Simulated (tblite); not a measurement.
# CH4ClOSi (SMILES CO[SiH]Cl): GFN1-xTB

Aim: the vertical doublet–quartet gap of CH4ClOSi at GFN1-xTB, from 2 runs. 

The calculation is run with tblite 0.8.0.

31 further runs of the same task are left out: 31 set aside as unsound or not needed.

## Step 1: Starting point

CH4ClOSi: 8 atoms, total charge 0, spin state doublet. As SMILES, `CO[SiH]Cl`. The shape is that of a GFN2-xTB optimisation. This is one conformer, not always the lowest.

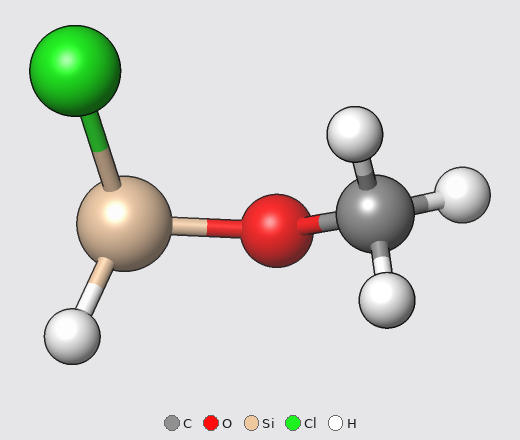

Viewed from a chosen angle; carbon grey, oxygen red, silicon light orange, chlorine green, hydrogen white.

## Step 2: Energy and gradient at GFN1-xTB

calc.py

```python
# GFN1-xTB energy and gradient with ASE
import json
import numpy as np
from ase import Atoms
from ase.units import Bohr
from tblite.ase import TBLite
from ase.units import Hartree
from ase.units import Debye

system = Atoms(["C", "O", "Si", "Cl", "H", "H", "H", "H"], positions=Bohr * np.array([
    [-1.093925, 0.527857, 1.809451],
    [-1.448324, 0.036264, -0.783159],
    [0.558093, -0.687804, -2.964281],
    [3.038925, -3.334743, -1.684899],
    [-2.918550, 0.321235, 2.740367],
    [0.254244, -0.797786, 2.634618],
    [-0.399564, 2.454376, 2.076223],
    [2.009081, 1.480600, -3.828321],
]))
start = system.get_positions()

system.calc = TBLite(
    method="GFN1-xTB",
    charge=0,
    multiplicity=2,
    accuracy=0.1,
    spin_polarization=1.0,
)
print(f"Energy: {system.get_potential_energy() / Hartree:.6f} Eh")
print(f"Dipole: {np.linalg.norm(system.get_dipole_moment()) / Debye:.4f} D")
for a, q in zip(system, system.get_charges()):
    print(f"{a.symbol}{a.index + 1} {q:+.4f}")
print("Forces (eV/angstrom):")
for a, F in zip(system, system.get_forces()):
    print(f"{a.symbol:<2} {F[0]:11.6f} {F[1]:11.6f} {F[2]:11.6f}")
json.dump(dict(energy=system.get_potential_energy(), forces=system.get_forces().tolist(), dipole=system.get_dipole_moment().tolist(), charges=system.get_charges().tolist(),
               symbols=system.get_chemical_symbols(), start=start.tolist(), final=system.positions.tolist()), open("results.json", "w"))
```

Run with:

```bash
$ python calc.py
```

Standard output:

```text
------------------------------------------------------------
  cycle        total energy    energy error   density error
------------------------------------------------------------
      1     -15.04588740827  -1.5140861E+01   3.7044793E-01
      2     -15.13958322670  -9.3695818E-02   2.0838908E-01
      3     -15.14065895955  -1.0757328E-03   6.2413772E-02
      4     -15.14110380538  -4.4484583E-04   7.2909272E-03
      5     -15.14113739503  -3.3589650E-05   3.9612992E-03
      6     -15.14113576704   1.6279929E-06   1.9333555E-03
      7     -15.14114777115  -1.2004113E-05   7.5352827E-04
      8     -15.14114791046  -1.3931359E-07   2.4714520E-04
      9     -15.14114813192  -2.2146141E-07   9.4326053E-05
     10     -15.14114815713  -2.5202047E-08   4.5188277E-05
     11     -15.14114816474  -7.6101401E-09   9.4617617E-06
     12     -15.14114816506  -3.1917757E-10   2.3987067E-06
     13     -15.14114816508  -1.9491964E-11   5.1984412E-07
------------------------------------------------------------

 total:                                   0.014 sec
Energy: -15.141148 Eh
Dipole: 1.8913 D
C1 +0.1792
O2 -0.4088
Si3 +0.3362
Cl4 -0.1337
H5 +0.0250
H6 +0.0246
H7 +0.0248
H8 -0.0473
Forces (eV/angstrom):
C    -0.484216    0.245691    0.567342
O     0.557414    0.156422    0.001413
Si   -0.292947   -0.628599   -1.279815
Cl    0.165305    0.033872    0.074113
H    -0.124691    0.019528    0.249407
H     0.052711   -0.046722    0.080847
H    -0.001271    0.046019    0.088965
H     0.127694    0.173788    0.217729
```

Wall time 0.27 s (1 thread of Intel Xeon at 2.70GHz, shared host).

## Step 3: The quartet

geom.xyz

```xyz
8

C     -0.578880     0.279330     0.957520
O     -0.766420     0.019190    -0.414430
Si     0.295330    -0.363970    -1.568630
Cl     1.608130    -1.764670    -0.891610
H     -1.544430     0.169990     1.450140
H      0.134540    -0.422170     1.394180
H     -0.211440     1.298800     1.098690
H      1.063160     0.783500    -2.025860
```

run.py

```python
import json
import numpy as np
from tblite.interface import Calculator
from tblite.interface import symbols_to_numbers

symbols = list(map(str, np.loadtxt("geom.xyz", skiprows=2, usecols=0, dtype=str, ndmin=1)))
numbers = np.array(symbols_to_numbers(symbols))
positions = np.loadtxt("geom.xyz", skiprows=2, usecols=(1, 2, 3), ndmin=2) / 0.5291772

calc = Calculator("GFN1-xTB", numbers, positions, charge=0, uhf=3)
calc.set("accuracy", 0.1)
calc.add("spin-polarization", 1.0)
res = calc.singlepoint()

print(f"total energy: {res.get('energy') * 2625.4996:.8f} kJ/mol")
eps = np.atleast_2d(res.get("orbital-energies")) * 27.211386
occ = np.atleast_2d(res.get("orbital-occupations"))
filled = occ.sum(axis=0) if eps.shape[0] == 1 else occ[0]
homo = np.nonzero(filled > 0.5)[0].max()
print(f"HOMO {eps[0, homo]:.4f} eV")
if homo + 1 < eps.shape[1]:
    print(f"LUMO {eps[0, homo + 1]:.4f} eV, gap {eps[0, homo + 1] - eps[0, homo]:.4f} eV")
mu = res.get("dipole") * 2.541746
print(f"|mu|: {np.linalg.norm(mu):.4f} D, components " + " ".join(f"{c:.4f}" for c in mu))
q = res.get("charges")
g = res.get("gradient")
print("atom     charge      dE/dx        dE/dy        dE/dz   (Eh/bohr)")
for i, s in enumerate(symbols):
    print(f"{s:<2}{i + 1:<3} {q[i]:9.4f} {g[i, 0]:12.7f} {g[i, 1]:12.7f} {g[i, 2]:12.7f}")
print(f"gradient norm {np.linalg.norm(g):.6f} Eh/bohr")
out = {k: np.asarray(res.get(k)).tolist() for k in ("energy", "gradient", "charges", "dipole", "orbital-energies", "orbital-occupations")}
out.update(symbols=symbols, positions=(positions * 0.529177210903).tolist())
json.dump(out, open("results.json", "w"))
```

Run with:

```bash
$ python run.py
```

Standard output:

```text
------------------------------------------------------------
  cycle        total energy    energy error   density error
------------------------------------------------------------
      1     -14.74013815245  -1.4835112E+01   4.3044014E-01
      2     -14.80797332948  -6.7835177E-02   2.3127990E-01
      3     -14.67599939912   1.3197393E-01   2.1271873E-01
      4     -14.82231626110  -1.4631686E-01   9.4641068E-02
      5     -14.84204085217  -1.9724591E-02   4.9685592E-02
      6     -14.84809108010  -6.0502279E-03   3.3527147E-02
      7     -14.84939369926  -1.3026192E-03   2.4590873E-02
      8     -14.84992042498  -5.2672572E-04   4.9864350E-03
      9     -14.84996103795  -4.0612971E-05   4.9593083E-03
     10     -14.84998064858  -1.9610624E-05   3.2913812E-03
     11     -14.84999677492  -1.6126339E-05   8.7353926E-04
     12     -14.84999797846  -1.2035374E-06   2.8009062E-04
     13     -14.84999798455  -6.0966752E-09   1.1709529E-04
     14     -14.84999802311  -3.8558186E-08   4.5966447E-05
     15     -14.84999802926  -6.1465375E-09   2.5643937E-05
     16     -14.84999803059  -1.3285000E-09   4.5466899E-06
     17     -14.84999803051   7.7301721E-11   5.9400383E-06
     18     -14.84999803061  -1.0660806E-10   7.6519866E-07
------------------------------------------------------------

 total:                                   0.019 sec
total energy: -38988.66388938 kJ/mol
HOMO -4.3552 eV
LUMO -4.1122 eV, gap 0.2430 eV
|mu|: 2.1735 D, components 1.7116 1.1874 0.6202
atom     charge      dE/dx        dE/dy        dE/dz   (Eh/bohr)
C 1      0.1886    0.0042108    0.0013213   -0.0092751
O 2     -0.3823    0.0082401   -0.0212312   -0.0134827
Si3      0.1110    0.0387753   -0.0124829    0.0558296
Cl4     -0.0034   -0.0478664    0.0407919   -0.0219358
H 5      0.0181    0.0026404   -0.0020362   -0.0034490
H 6     -0.0088   -0.0020469   -0.0005545   -0.0013515
H 7     -0.0091    0.0017827    0.0027385   -0.0013349
H 8      0.0858   -0.0057362   -0.0085469   -0.0050006
gradient norm 0.100952 Eh/bohr
```

It took 0.32 s on 1 thread of Intel Xeon at 2.70GHz, shared host.

## Step 4: What came out

At GFN1-xTB:

```
                                        quantity         value
                           doublet: total energy  -15.14115 Eh
                          doublet: dipole moment        1.89 D
               doublet: largest force on an atom    1.456 eV/Å
                           quartet: total energy  -14.85000 Eh
                          quartet: dipole moment        2.17 D
  quartet: HOMO energy (as the program lists it)      -4.36 eV
  quartet: LUMO energy (as the program lists it)      -4.11 eV
               quartet: largest force on an atom    3.554 eV/Å
vertical energy of the quartet above the doublet      7.923 eV
```

**Reading.** At this shape the quartet lies 7.92 eV (764 kJ/mol) above the doublet. The largest force (doublet) is 1.46 eV/Å: the shape isn't a stationary point for this species at this level.
